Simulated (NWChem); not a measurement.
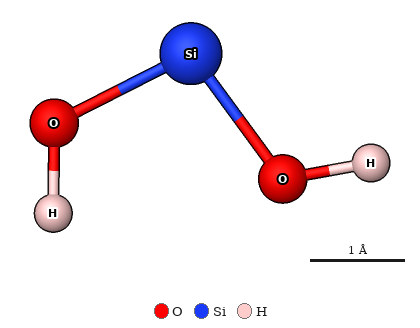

Figure 1. The structure as given in the input (ball-and-stick view, seen on its broad side).

## Single-point calculation of SiH2O2

The run: single-point calculation of SiH2O2. Method and program: B3LYP/6-31+G*, RKS, dispersion D2 (NWChem 7.3.0).

**The input**
```
start m1
title "H2O2Si energy"
memory total 2200 mb

geometry units angstroms noautosym nocenter noautoz
   O        2.775630      -1.190760       2.949380
   Si       1.586870      -2.293060       3.210080
   O        1.792810      -3.238460       1.857880
   H        3.306780      -1.290010       2.151390
   H        1.194560      -3.984130       1.769520
end

basis "ao basis" spherical bse
   O library 6-31+G*
   Si library 6-31+G*
   H library 6-31+G*
end

dft
   xc b3lyp
   disp vdw 2
   grid fine
   convergence energy 1e-08
   iterations 100
   mulliken
   noprint "final vectors analysis"
end

task dft energy
```

Launch command:
```bash
nwchem m1.nw > m1.out
```

**Output**
```
Northwest Computational Chemistry Package (NWChem) 7.3.0
             --------------------------------------------------------

           Job information
           ---------------

    nwchem branch   = 7.3.0
    use scalapack   = T
    input           = m1.nw
    prefix          = m1.
    data base       = ./m1.db
    status          = startup
    nproc           =        1

           Memory information
           ------------------

    heap     =     72089600 doubles =      550.0 Mbytes
    stack    =     72089597 doubles =      550.0 Mbytes
    global   =    144179200 doubles =     1100.0 Mbytes (distinct from heap & stack)
    total    =    288358397 doubles =     2200.0 Mbytes
    verify   = yes
    hardfail = no

           Directory information
           ---------------------

  0 permanent = .
  0 scratch   = .

                                NWChem Input Module
                                -------------------

                                   H2O2Si energy
                                   -------------

 Scaling coordinates for geometry "geometry" by  1.889725989
 (inverse scale =  0.529177249)

                             Geometry "geometry" -> ""
                             -------------------------

 Output coordinates in angstroms (scale by  1.889725989 to convert to a.u.)

  No.       Tag          Charge          X              Y              Z
 ---- ---------------- ---------- -------------- -------------- --------------
    1 O                    8.0000     2.77563000    -1.19076000     2.94938000
    2 Si                  14.0000     1.58687000    -2.29306000     3.21008000
    3 O                    8.0000     1.79281000    -3.23846000     1.85788000
    4 H                    1.0000     3.30678000    -1.29001000     2.15139000
    5 H                    1.0000     1.19456000    -3.98413000     1.76952000

      Atomic Mass
      -----------

      O                 15.994910
      Si                27.976930
      H                  1.007825

 Effective nuclear repulsion energy (a.u.)     103.6463369233

            Nuclear Dipole moment (a.u.)
            ----------------------------
        X                 Y               Z
 ---------------- ---------------- ----------------
   119.5535902566  -137.5923476257   165.0110811927

            XYZ format geometry
            -------------------
     5
 geometry
 O                     2.77563000    -1.19076000     2.94938000
 Si                    1.58687000    -2.29306000     3.21008000
 O                     1.79281000    -3.23846000     1.85788000
 H                     3.30678000    -1.29001000     2.15139000
 H                     1.19456000    -3.98413000     1.76952000

 ==============================================================================
                                internuclear distances
 ------------------------------------------------------------------------------
       center one      |      center two      | atomic units |  angstroms
 ------------------------------------------------------------------------------
    2 Si               |   1 O                |     3.10294  |     1.64200
    3 O                |   2 Si               |     3.14208  |     1.66272
    4 H                |   1 O                |     1.82117  |     0.96372
    5 H                |   3 O                |     1.81427  |     0.96007
 ------------------------------------------------------------------------------
                         number of included internuclear distances:          4
 ==============================================================================

 ==============================================================================
                                 internuclear angles
 ------------------------------------------------------------------------------
        center 1       |       center 2       |       center 3       |  degrees
 ------------------------------------------------------------------------------
    2 Si               |   1 O                |   4 H                |   117.47
    1 O                |   2 Si               |   3 O                |    99.38
    2 Si               |   3 O                |   5 H                |   116.06
 ------------------------------------------------------------------------------
                            number of included internuclear angles:          3
 ==============================================================================

                      Basis "ao basis" -> "" (spherical)
                      -----
  [basis functions not shown]

 Summary of "ao basis" -> "" (spherical)
 ------------------------------------------------------------------------------
       Tag                 Description            Shells   Functions and Types
 ---------------- ------------------------------  ------  ---------------------
 O                          6-31+G*                  8       18   4s3p1d
 Si                         6-31+G*                 10       22   5s4p1d
 H                          6-31+G*                  2        2   2s

                                 NWChem DFT Module
                                 -----------------

                                   H2O2Si energy

 Summary of "ao basis" -> "ao basis" (spherical)
 ------------------------------------------------------------------------------
       Tag                 Description            Shells   Functions and Types
 ---------------- ------------------------------  ------  ---------------------
 O                          6-31+G*                  8       18   4s3p1d
 Si                         6-31+G*                 10       22   5s4p1d
 H                          6-31+G*                  2        2   2s

  Caching 1-el integrals
  itol2e modified to match energy
  convergence criterion.
  tol_rho modified to match energy
  convergence criterion.

            General Information
            -------------------
          SCF calculation type: DFT
          Wavefunction type:  closed shell.
          No. of atoms     :     5
          No. of electrons :    32
           Alpha electrons :    16
            Beta electrons :    16
          Charge           :     0
          Spin multiplicity:     1
          Use of symmetry is: off; symmetry adaption is: off
          Maximum number of iterations: 100
          AO basis - number of functions:    62
                     number of shells:    30
          Convergence on energy requested:  1.00D-08
          Convergence on density requested:  1.00D-05
          Convergence on gradient requested:  5.00D-04

              XC Information
              --------------
                         B3LYP Method XC Potential
                     Hartree-Fock (Exact) Exchange  0.200
                        Slater Exchange Functional  0.800 local
                    Becke 1988 Exchange Functional  0.720 non-local
              Lee-Yang-Parr Correlation Functional  0.810
                  VWN I RPA Correlation Functional  0.190 local

             Grid Information
             ----------------
          Grid used for XC integration:  fine
          Radial quadrature: Mura-Knowles
          Angular quadrature: Lebedev.
          Tag              B.-S. Rad. Rad. Pts. Rad. Cut. Ang. Pts.
          ---              ---------- --------- --------- ---------
          O                   0.60       70          10.0       590
          Si                  1.10      123          10.0       770
          H                   0.35       60          11.0       590
          Grid pruning is: on
          Number of quadrature shells:   383
          Spatial weights used:  Erf1

          Convergence Information
          -----------------------
          Convergence aids based upon iterative change in
          total energy or number of iterations.
          Levelshifting, if invoked, occurs when the
          HOMO/LUMO gap drops below (HL_TOL):  1.00D-02
          DIIS, if invoked, will attempt to extrapolate
          using up to (NFOCK): 10 stored Fock matrices.

                    Damping( 0%)  Levelshifting(0.5)       DIIS
                  --------------- ------------------- ---------------
          dE  on:    start            ASAP                start
          dE off:    2 iters        100 iters           100 iters

      Screening Tolerance Information
      -------------------------------
          Density screening/tol_rho:  1.00D-11
          AO Gaussian exp screening on grid/accAOfunc:  18
          CD Gaussian exp screening on grid/accCDfunc:  20
          XC Gaussian exp screening on grid/accXCfunc:  20
          Schwarz screening/accCoul:  1.00D-09

      Dispersion Parameters
      ---------------------

          s6 scale factor :        1.050000000000
              vdW contrib :       -0.001005954911

      Superposition of Atomic Density Guess
      -------------------------------------

 Sum of atomic energies:        -439.32772663

      Non-variational initial energy
      ------------------------------

 Total energy =    -440.019995
 1-e energy   =    -813.169400
 2-e energy   =     269.503068
 HOMO         =      -0.281570
 LUMO         =      -0.021305

   Time after variat. SCF:      0.2

     ---------------------------------------------
      Total Density - Mulliken Population Analysis
     ---------------------------------------------

    Atom       Charge   Shell Charges
 -----------   ------   -------------------------------------------------------
    1 O    8     8.93   2.00  0.94  3.15  0.92  1.98 -0.14  0.07  0.01
    2 Si  14    13.23   2.00  2.00  5.97  1.10  0.86  0.95  0.10  0.07  0.03  0.16
    3 O    8     9.04   2.00  0.94  3.15  0.93  1.98 -0.08  0.11  0.01
    4 H    1     0.41   0.36  0.05
    5 H    1     0.39   0.36  0.03
   Time prior to 1st pass:      0.2

 Grid_pts file          = ./m1.gridpts.0
 Record size in doubles =  12289        No. of grid_pts per rec  =   3070
 Max. records in memory =    107        Max. recs in file   = *********

           Memory utilization after 1st SCF pass:
           Heap Space remaining (MW):       37.22            37217072
          Stack Space remaining (MW):       72.09            72089092

   convergence    iter        energy       DeltaE   RMS-Dens  Diis-err    time
 ---------------- ----- ----------------- --------- --------- ---------  ------
 d= 0,ls=0.0,diis     1   -441.1161131682 -5.45D+02  2.34D-02  7.91D-01     1.0
 d= 0,ls=0.0,diis     2   -440.9878541092  1.28D-01  1.29D-02  2.16D+00     1.6
 d= 0,ls=0.0,diis     3   -441.2018260200 -2.14D-01  1.51D-03  1.58D-02     2.3
 d= 0,ls=0.0,diis     4   -441.2033460843 -1.52D-03  4.80D-04  3.42D-04     2.9
 d= 0,ls=0.0,diis     5   -441.2033878650 -4.18D-05  9.72D-05  6.14D-05     3.6
  Resetting Diis
 d= 0,ls=0.0,diis     6   -441.2033937751 -5.91D-06  3.51D-05  1.03D-05     4.3
 d= 0,ls=0.0,diis     7   -441.2033947389 -9.64D-07  1.14D-05  5.02D-08     5.0
 d= 0,ls=0.0,diis     8   -441.2033947452 -6.33D-09  3.45D-06  1.85D-08     5.7

         Total DFT energy =     -441.203394745182
      One electron energy =     -815.693045830064
           Coulomb energy =      309.733774957259
    Exchange-Corr. energy =      -38.889454840720
 Nuclear repulsion energy =      103.646336923253

    Dispersion correction =       -0.001005954911

 Numeric. integr. density =       31.999999732612

     Total iterative time =      5.4s

     ---------------------------------------------
      Total Density - Mulliken Population Analysis
     ---------------------------------------------

    Atom       Charge   Shell Charges
 -----------   ------   -------------------------------------------------------
    1 O    8     8.64   2.00  0.91  2.94  0.96  1.79 -0.13  0.17  0.02
    2 Si  14    13.61   2.00  2.00  5.96  1.13  1.23  0.91  0.03  0.11  0.03  0.22
    3 O    8     8.73   2.00  0.90  2.94  0.96  1.79 -0.10  0.21  0.02
    4 H    1     0.52   0.47  0.05
    5 H    1     0.51   0.47  0.04

     -------------------------------------------
      Total Density - Lowdin Population Analysis
     -------------------------------------------

    Atom       Charge   Shell Charges
 -----------   ------   -------------------------------------------------------
    1 O    8     8.79   1.99  0.86  2.78  0.65  1.87  0.16  0.45  0.03
    2 Si  14    13.20   2.00  1.98  5.87  0.72  1.22  0.41  0.40  0.20  0.06  0.33
    3 O    8     8.82   1.99  0.86  2.78  0.66  1.88  0.16  0.46  0.03
    4 H    1     0.60   0.42  0.18
    5 H    1     0.60   0.42  0.18

 center of mass
 --------------
 x =   3.71967396 y =  -4.27788265 z =   5.20283999

 moments of inertia (a.u.)
 ------------------
         207.803222425231         -69.848265100483          -0.450666440287
         -69.848265100483         135.751105383415         -64.513496454886
          -0.450666440287         -64.513496454886         196.303855577989

     Multipole analysis of the density
     ---------------------------------

     L   x y z        total         alpha         beta         nuclear
     -   - - -        -----         -----         ----         -------
     0   0 0 0     -0.000000    -16.000000    -16.000000     32.000000

     1   1 0 0     -0.200694    -59.877142    -59.877142    119.553590
     1   0 1 0     -0.603228     68.494560     68.494560   -137.592348
     1   0 0 1     -0.436387    -82.723734    -82.723734    165.011081

     2   2 0 0    -18.577781   -250.268370   -250.268370    481.958960
     2   1 1 0     -0.012270    237.213448    237.213448   -474.439165
     2   1 0 1     -2.380363   -309.518363   -309.518363    616.656363
     2   0 2 0    -12.182570   -338.906295   -338.906295    665.630019
     2   0 1 1     -2.182077    336.566282    336.566282   -675.314642
     2   0 0 2    -24.044428   -457.028169   -457.028169    890.011910

 Task  times  cpu:        5.6s     wall:        5.6s
 Total times  cpu:        5.7s     wall:        5.7s
```

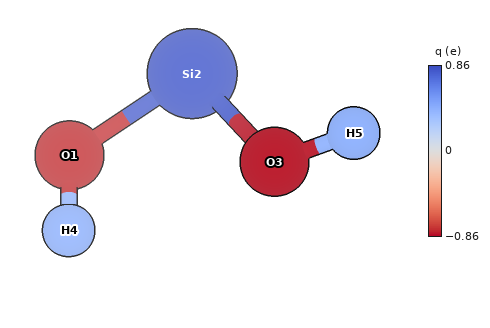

Figure 2. Löwdin charges, as the colour of each atom (ball-and-stick view, seen at a tilt; atoms are numbered from 1 in the order of the input). By element: O −0.82 to −0.79, Si +0.80 and H +0.40 e.

**Results in brief**

| quantity | value |
| --- | --- |
| outcome | converged |
| total energy | −441.203395 hartree |
| dispersion energy | −0.001006 hartree |
| basis functions | 62 |
| dipole moment | 1.96 D |
| hardware | 1 thread of Intel Xeon (Sapphire Rapids), 16 GiB of memory available, shared host |
| wall time | 6.3 s |
| peak memory | 0.11 GiB |
